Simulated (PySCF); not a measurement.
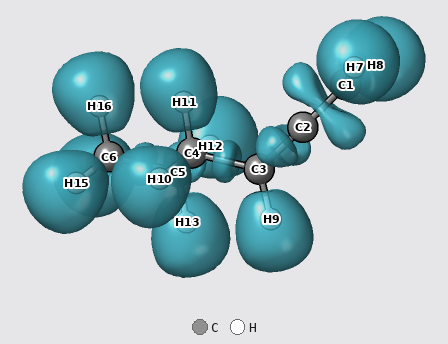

Figure 1: C6H10. Isosurface of the ELF at 0.8 (cyan), seen at a tilt. Only the valence region is drawn (cores and ρ < 0.01 e/Å³ removed).

Geometry: GFN2-xTB.

The calculation used PBE0/def2-SVPD, SCF density, gas phase (PySCF 2.14.0).

```
atom    x (Å)    y (Å)    z (Å)
   C   3.2935   0.2403  -0.3090
   C   2.2235   0.0012   0.3793
   C   1.1419  -0.2184   1.0593
   C  -0.1806   0.4370   0.7750
   C  -1.1974  -0.5864   0.2620
   C  -2.5538   0.0525  -0.0072
   H   3.9929   1.0115  -0.0265
   H   3.5390  -0.3291  -1.1918
   H   1.1496  -0.9357   1.8708
   H  -0.5621   0.8916   1.6940
   H  -0.0476   1.2258   0.0320
   H  -0.8150  -1.0360  -0.6572
   H  -1.3103  -1.3846   0.9998
   H  -3.2578  -0.6888  -0.3785
   H  -2.9605   0.4858   0.9042
   H  -2.4630   0.8421  -0.7500
```

### Describe the localisation domains.

The surface consists of five regions between bonded C–C atoms (shared pairs) and ten regions around hydrogen nuclei. Along the contacts the grid gives the following. C–C (1.29 Å): the ELF peaks at about 0.90 between the atoms; a short, multiple covalent bond. C–H (1.08 Å): the ELF climbs to about 1 towards the hydrogen, as it does in any bond to H (a covalent bond by its length).

Time and hardware: the TDDFT PBE0/def2-SVPD run behind this (16 atoms in its input) took 28 s (wall time) on one thread of Arm Neoverse V2, with a peak memory of 0.8 GiB. The host was shared with other jobs, which can slow a run.
